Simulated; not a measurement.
# ZrB2/SiC/HfB2: conductance for both polarities, part 4 of 7

Aim: does the conductance of ZrB2/SiC/HfB2 change when the barrier's polarity is reversed? The lower electrode is ZrB2 AlB2(0001), the upper one HfB2 AlB2(0001); the barrier is SiC wurtzite(0001) (whole bilayers). In the first transport cell, after relaxation, the nearest pair of electrode and barrier is Zr–C at 2.22 Å, along the normal, at the lower face and Hf–Si at 2.89 Å, along the normal, at the upper one. All share a net of side 3.09 Å, which strains the lower electrode by -2.8 %, the upper one by -1.9 % and the barrier by +0.0 %, against typed lattice constants near PBE's. The first steps treat the bulk electrodes alone.

PBE DFT, plane waves, PAW files (the session's first sound run).

So far, transmission at the Fermi level (a spin, zone mean): step 5 (transmission over a wide range of energy, polarity C face …) 8.6e-4. Also channels of the lower lead: step 5 0.340.

## 6. Conductance on a fine mesh, polarity C face on the lower electrode, gap between the electrodes 13.36 Å

Level of this step: PBE DFT, plane waves, PAW files; ballistic transmission by layer matching between semi-infinite leads.

The conductance needs T(E) within ten thermal energies of the Fermi level, on steps under 1.5 kT, and a finer mesh (30×30), since the current can rest on few wavevectors.

The input, input.yaml:

```yaml
crystal:
  lattice:
    - [3.09, 0.0, 0.0]
    - [-1.545, 2.6760184977, 0.0]
    - [0.0, 0.0, 77.1339725201]
  atoms:
    - { symbol: Zr, position: [0.0, 0.0, 0.0907511926] }
    - { symbol: B, position: [0.33333333, 0.66666667, 0.114048575] }
    - { symbol: B, position: [0.66666667, 0.33333333, 0.114048575] }
    - { symbol: Zr, position: [0.0, 0.0, 0.1373459573] }
    - { symbol: B, position: [0.33333333, 0.66666667, 0.1606433397] }
    - { symbol: B, position: [0.66666667, 0.33333333, 0.1606433397] }
    - { symbol: Zr, position: [0.0, 0.0, 0.183940722] }
    - { symbol: B, position: [0.33333333, 0.66666667, 0.2072381044] }
    - { symbol: B, position: [0.66666667, 0.33333333, 0.2072381044] }
    - { symbol: Zr, position: [0.0, 0.0, 0.2305354867] }
    - { symbol: B, position: [0.33333333, 0.66666667, 0.253832869] }
    - { symbol: B, position: [0.66666667, 0.33333333, 0.253832869] }
    - { symbol: Zr, position: [0.0, 0.0, 0.2771302514] }
    - { symbol: B, position: [0.33333333, 0.66666667, 0.3004276337] }
    - { symbol: B, position: [0.66666667, 0.33333333, 0.3004276337] }
    - { symbol: Zr, position: [0.0, 0.0, 0.3237250161] }
    - { symbol: B, position: [0.33333333, 0.66666667, 0.3470223984] }
    - { symbol: B, position: [0.66666667, 0.33333333, 0.3470223984] }
    - { symbol: Zr, position: [0.0, 0.0, 0.3703197807] }
    - { symbol: B, position: [0.33333333, 0.66666667, 0.3936171631] }
    - { symbol: B, position: [0.66666667, 0.33333333, 0.3936171631] }
    - { symbol: Zr, position: [0.0, 0.0, 0.4168105246] }
    - { symbol: C, position: [0.0, 0.0, 0.445616004] }
    - { symbol: Si, position: [0.33333333, 0.66666667, 0.453281075] }
    - { symbol: C, position: [0.33333333, 0.66666667, 0.4783086207] }
    - { symbol: Si, position: [0.0, 0.0, 0.4863078096] }
    - { symbol: C, position: [0.0, 0.0, 0.5111533129] }
    - { symbol: Si, position: [0.33333333, 0.66666667, 0.519269345] }
    - { symbol: C, position: [0.33333333, 0.66666667, 0.544084682] }
    - { symbol: Si, position: [0.0, 0.0, 0.5525131488] }
    - { symbol: Hf, position: [0.0, 0.0, 0.589951362] }
    - { symbol: B, position: [0.33333333, 0.66666667, 0.6125546599] }
    - { symbol: B, position: [0.66666667, 0.33333333, 0.6125546599] }
    - { symbol: Hf, position: [0.0, 0.0, 0.6353772866] }
    - { symbol: B, position: [0.33333333, 0.66666667, 0.6581999133] }
    - { symbol: B, position: [0.66666667, 0.33333333, 0.6581999133] }
    - { symbol: Hf, position: [0.0, 0.0, 0.6810225401] }
    - { symbol: B, position: [0.33333333, 0.66666667, 0.7038451668] }
    - { symbol: B, position: [0.66666667, 0.33333333, 0.7038451668] }
    - { symbol: Hf, position: [0.0, 0.0, 0.7266677935] }
    - { symbol: B, position: [0.33333333, 0.66666667, 0.7494904202] }
    - { symbol: B, position: [0.66666667, 0.33333333, 0.7494904202] }
    - { symbol: Hf, position: [0.0, 0.0, 0.772313047] }
    - { symbol: B, position: [0.33333333, 0.66666667, 0.7951356737] }
    - { symbol: B, position: [0.66666667, 0.33333333, 0.7951356737] }
    - { symbol: Hf, position: [0.0, 0.0, 0.8179583004] }
    - { symbol: B, position: [0.33333333, 0.66666667, 0.8407809272] }
    - { symbol: B, position: [0.66666667, 0.33333333, 0.8407809272] }
    - { symbol: Hf, position: [0.0, 0.0, 0.8636035539] }
    - { symbol: B, position: [0.33333333, 0.66666667, 0.8864261806] }
    - { symbol: B, position: [0.66666667, 0.33333333, 0.8864261806] }
    - { symbol: Hf, position: [0.0, 0.0, 0.9092488074] }
kpoints:
  mp_grid: { grid: [12, 12, 1] }
scf:
  occupations: { method: fermi_dirac, width: 0.1 }
  max_iter: 150
hamiltonian:
  xc: pbe
output:
  transmission:
    kmesh: [30, 30]
    e_range: [-0.26, 0.27]
    de: 0.0375
    leads: [[9, 12], [40, 43]]
```

The run is started by

```
> dft run input.yaml --threads 4 --pin off --max-ram 10240MiB --backend cpu --events-out ev --progress --plain --runs-dir out
```

Numbers of over 12 decimals in the logs are rounded to 6 here.

The program printed:

```text
[...]
Crystal: 52 atoms, lattice volume = 637.813 Å³
Basis set: ecut = 420 eV, 12389 PW (Γ)
Bands: 262, of which v1, the nominal top of the filled ones, is band 210 counted from 1 (209 counted from 0)
Symmetry: 6 space group operations
[...]
k-points: 19 of 144 (time reversal used)
[...]
SCF iter   1: F=—  HF=-167194.285289 eV  |F-HF|=—  |Δ(HF+E_count)|=         —  Δρ=8.53e-3  dr2=1.14e2  ethr=1.77e-3  ⟨swp⟩=7.3  Hψ=22841  notcnv=0  defer=294
[...]
SCF iter  12: F=-167193.731764 eV  HF=-167193.731764 eV  |F-HF|=2.95e-8  |Δ(HF+E_count)|=   2.12e-8  Δρ=1.11e-6  dr2=4.19e-8  ethr=2.38e-11  ⟨swp⟩=20.6  Hψ=20628  notcnv=0
SCF 1 converged in 12 iterations: F = -167193.731764 eV  dr2 = 4.19e-8
[...]
transmission: 596 of 5915 steps passed
transmission: 1184 of 5915 steps passed
[...]
transmission: 5915 of 5915 steps passed
SCF converged after 12 iterations
Free energy (F): -167193.731764 eV
[...]
Internal energy: -167193.437541 eV  (E = F + TS)
E sigma→0 (E₀):  -167193.584652 eV
Entropy (-TS):   -0.294222 eV (-5.658 meV/atom)
Fermi energy:    13.800369 eV
[...]
--- Band table (eV; the first three rows and the last of 19) ---
  k-point 0: bands = [... 206 lower, 14.5179, 14.5179, 14.6014, 14.6595, 14.6953, 14.6953, 14.7043, 14.7043, ... 48 higher]
  k-point 1: bands = [... 206 lower, 14.1925, 14.1976, 14.2643, 14.3650, 14.4265, 14.5605, 14.6768, 14.8540, ... 48 higher]
  k-point 2: bands = [... 206 lower, 13.2373, 13.2528, 13.4930, 13.5376, 13.6579, 14.2267, 14.5251, 14.6387, ... 48 higher]
  k-point 18: bands = [... 206 lower, 13.5023, 13.6784, 13.8847, 13.8847, 13.9402, 13.9808, 13.9808, 14.0464, ... 48 higher]
--- Transmission ---
  basis      : 73 plane waves across, 65 finite elements along
  points     : 91, standing for a mesh of 30 x 30
  filling    : by the input's occupations and mesh, since the crystals that have channels conduct as metals do. If one of these is a semiconductor, that mesh has misplaced its level
[...]
filled         : 48.7 meV under the level at which it is neutral
    channels       : 3.211111e-1 a spin
    conductance    : 3.0331e14 S/m² at 300 K; may be off by some 0.0 % by where its bands' edges are placed, 21.8 % from the k-mesh, 3.3 % from the distance to neutral
    slowest decay  : 0.0256 /Å at (0.1000, 0.0667)
[...]
filled         : 66.8 meV under the level at which it is neutral
    channels       : 3.677778e-1 a spin
[...]
slowest decay  : 0.0415 /Å at (0.1333, 0.1000)
  junction   : crystal 0 to crystal 1, 19.78 to 57.99 Å
    transmission   : 1.670104e-3 a spin
    conductance    : 1.6872e12 S/m² at 300 K (4.1278e12 on every other point, 1.7080e12 on every other energy)
    error estimate : 1.2 % from the energy spacing and 0.0 % from band edges of the leads and from resonances (wavevectors taken as independent; lower de), 108.9 % from the k-mesh, 100.7 % from the steps of its leads' Hamiltonians or their offsets (lay more layers), 30.5 % from the distance to neutral
    resistance     : 5.8952e-1 Ω µm² beyond half of each lead's own
```

Elapsed: 5.7 min, on 4 threads of Arm Neoverse V1, shared host; peak memory 4.7 GiB; 22 min of CPU time.

Numbers from this step:

```yaml
transmission_at_the_fermi_level_a_spin_zone_mean: 0.001670
channels_of_the_lower_lead: 0.3211
channels_of_the_upper_lead: 0.3678
ballistic_conductance_of_the_lower_lead: 3.03e14 S/m²
ballistic_conductance_of_the_upper_lead: 3.25e14 S/m²
junction_conductance: 1.69e12 S/m²
error_estimates_by_source_in_the_log_s_order: 1.2, 0, 108.9, 100.7, 30.5 %
resistance_area_product_beyond_the_leads: 0.5895 Ω um²
```

One spin. Transmission, zone mean against energy, zero at the Fermi level:

| energy (eV) | transmission, zone mean |
| --- | --- |
| -0.260 | 0.0150 |
| -0.223 | 0.00757 |
| -0.185 | 0.00444 |
| -0.147 | 0.00281 |
| -0.110 | 0.00193 |
| -0.072 | 0.00154 |
| -0.035 | 0.00170 |
| 0.003 | 0.00167 |
| 0.040 | 0.00188 |
| 0.077 | 0.00247 |
| 0.115 | 0.00333 |
| 0.152 | 0.00322 |
| 0.190 | 0.00340 |
| 0.228 | 0.00370 |
| 0.265 | 0.00487 |

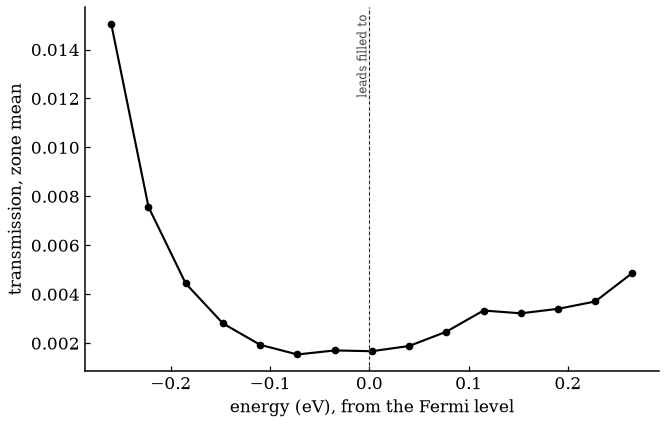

Transmission, zone mean against energy.

One spin. Table of open channels, zone mean by energy, zero at the Fermi level:

| energy (eV) | lower lead | upper lead |
| --- | --- | --- |
| -0.260 | 0.201 | 0.188 |
| -0.223 | 0.208 | 0.194 |
| -0.185 | 0.228 | 0.214 |
| -0.147 | 0.228 | 0.214 |
| -0.110 | 0.228 | 0.268 |
| -0.072 | 0.301 | 0.314 |
| -0.035 | 0.341 | 0.328 |
| 0.003 | 0.321 | 0.368 |
| 0.040 | 0.321 | 0.348 |
| 0.077 | 0.321 | 0.361 |
| 0.115 | 0.348 | 0.361 |
| 0.152 | 0.348 | 0.408 |
| 0.190 | 0.381 | 0.408 |
| 0.228 | 0.434 | 0.408 |
| 0.265 | 0.448 | 0.468 |

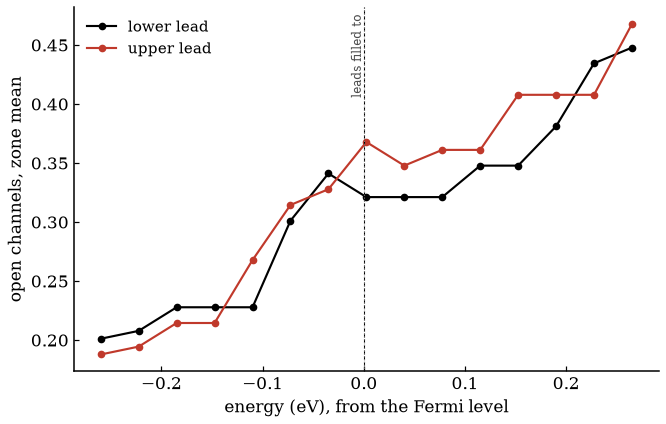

Open channels, zone mean, plotted against energy.

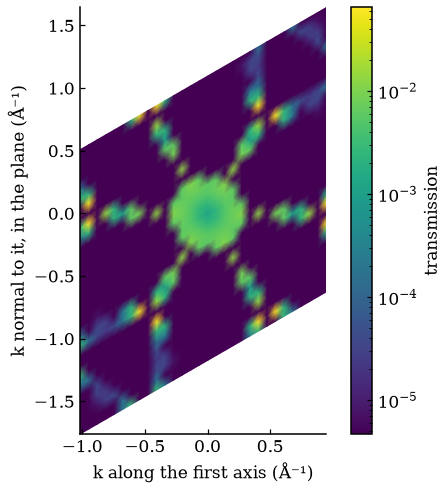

Transmission over k1 and k2. At 0.0025 eV from the Fermi level; zeros and values more than six decades under the largest are shown at that floor.

G = 1.7e12 S/m² (1/G = 0.593 Ω µm²). The largest error estimate is 109 %, from the mesh across the current. In the worse lead the potential repeats within 61 meV, which the program flags as too much for a lead, so G carries that doubt. By hand, Landauer's formula with T at one energy: G = (e²/h) ΣT / A = 3.874e-5 S × 0.00334 / 8.269 Å² = 1.6e12 S/m², with T summed over both spins. The printed value averages T over the Fermi window and is 1.1 times this.

[end of part 4 of 7]

[Logs are printed without paths, hosts, clocks, repeated set-up lines and the standing remarks that a program may print on its own settings, such as how far it seeks lower states.]

[Hosts, paths, dates, database ids (printed as entryN), source tags and the programs' standing remarks are cut or masked in the printed files.]
